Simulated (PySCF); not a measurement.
# UCCSD(T)/STO-6G run of CHO2 (SMILES O=[C]O)

What is the vertical ionisation energy of CHO2 at UCCSD(T)/STO-6G? 

Program for the calculation: PySCF 2.14.0.

4 further runs of the same task are left out: 4 set aside as unsound or not needed.

## Step 1: Starting point

CHO2 has 4 atoms, charge 0, and is taken as a doublet. SMILES: `O=[C]O`. The coordinates come from a PBE0-D4/def2-TZVP relaxation.

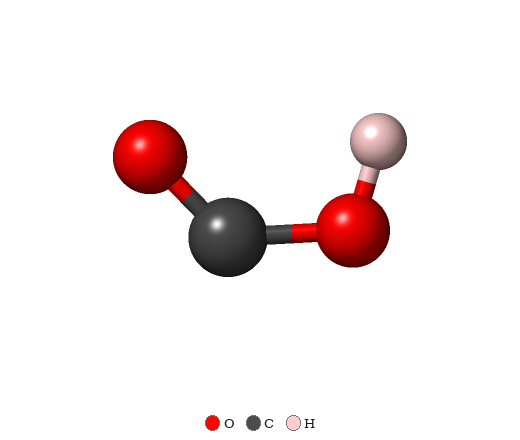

Viewed from a chosen angle; oxygen red, carbon dark grey, hydrogen pink.

## Step 2: A single-point energy at UCCSD(T)/STO-6G

Input file calc.py:

```python
from pyscf import gto, cc

system = gto.Mole()
system.atom = [
    ('O', (0.047700, 0.326400, 1.340500)),
    ('C', (0.481200, -0.303400, 0.443400)),
    ('O', (0.134900, -0.348200, -0.825300)),
    ('H', (-0.608300, 0.264800, -0.978800)),
]
system.max_memory = 1860
system.spin = 1
system.verbose = 3
system.basis = 'sto-6g'
system.build()

mf = system.UHF()
mf.conv_tol = 1e-10
mf.kernel()
if not mf.converged:
    mf = mf.newton().run(mf.mo_coeff, mf.mo_occ)

mycc = cc.CCSD(mf, frozen=3)
mycc.kernel()
e_t = mycc.ccsd_t()
etot = mycc.e_tot + e_t
print('E(%s) = %.9f' % ('CCSD(T)', etot))
```

Started as:

```
$ OMP_NUM_THREADS=1 python calc.py
```

Standard output:

```text
converged SCF energy = -187.379440848778  <S^2> = 0.77380703  2S+1 = 2.023667
E(UCCSD) = -187.5469810875213  E_corr = -0.1675402387434219
UCCSD(T) correction = -0.00780257169825838
E(CCSD(T)) = -187.554783659
```

Wall time 1.2 s (1 thread of Arm Neoverse V1, shared host); peak memory 0.12 GiB.

## Step 3: The singlet cation, same level

Input file job.py:

```python
from pyscf import gto, cc

mol = gto.Mole()
mol.atom = [
    ('O', (0.047700, 0.326400, 1.340500)),
    ('C', (0.481200, -0.303400, 0.443400)),
    ('O', (0.134900, -0.348200, -0.825300)),
    ('H', (-0.608300, 0.264800, -0.978800)),
]
mol.spin = 0
mol.max_memory = 1860
mol.charge = 1
mol.basis = 'sto-6g'
mol.verbose = 3
mol.build()

hf = mol.RHF()
hf.conv_tol = 1e-10
hf.kernel()
if not hf.converged:
    hf = hf.newton().run(hf.mo_coeff, hf.mo_occ)

mycc = cc.CCSD(hf, frozen=3)
mycc.kernel()
e_t = mycc.ccsd_t()
e_tot = mycc.e_tot + e_t
print('E = %.10f Eh' % e_tot)
```

Started as:

```
$ OMP_NUM_THREADS=1 python job.py
```

Standard output:

```text
converged SCF energy = -187.087292263152
E(CCSD) = -187.3139197207234  E_corr = -0.2266274575716317
CCSD(T) correction = -0.0116805484831074
E = -187.3256002692 Eh
```

It took 1.1 s on 1 thread of Arm Neoverse V1, shared host; peak memory 0.12 GiB.

## Step 4: Outcome

At UCCSD(T)/STO-6G, 3 core orbitals frozen:

| quantity | value |
| --- | --- |
| doublet CHO2: total energy | -187.55478 Eh |
| doublet CHO2: dipole moment (Hartree–Fock density) | 1.51 D |
| doublet CHO2: HOMO energy (Hartree–Fock orbitals) (highest over α and β) | -8.61 eV |
| doublet CHO2: LUMO energy (Hartree–Fock orbitals) (lowest over α and β) | 6.66 eV |
| doublet CHO2: correlation energy (3 core orbitals frozen) | -175.3 mEh |
| doublet CHO2: (T) correction | -7.80 mEh |
| doublet CHO2: ⟨S²⟩ of the reference determinant | 0.774 |
| doublet CHO2: T1 diagnostic | 0.023 |
| singlet cation: total energy | -187.32560 Eh |
| singlet cation: HOMO energy (Hartree–Fock orbitals) | -22.01 eV |
| singlet cation: LUMO energy (Hartree–Fock orbitals) | -7.20 eV |
| singlet cation: HOMO–LUMO gap (Hartree–Fock orbitals) | 14.81 eV |
| singlet cation: correlation energy (3 core orbitals frozen) | -238.3 mEh |
| singlet cation: (T) correction | -11.68 mEh |
| singlet cation: T1 diagnostic | 0.024 |
| vertical ionisation energy (to the singlet cation) | 6.236 eV |

What this shows: The vertical ionisation energy comes to 6.24 eV (602 kJ/mol). Only the singlet of the ionised species was computed; a triplet could lie lower. In a minimal basis such a difference can be off by several eV, whatever the method. Mulliken charges (doublet CHO2) of the mean-field density run from -0.30 on O3 to +0.32 on C2; they depend strongly on the basis. The triples (doublet CHO2) make up 4.4 % of the correlation energy. The T1 diagnostic (singlet cation) of 0.024 is above the customary mark for such species, so a single reference may not serve.
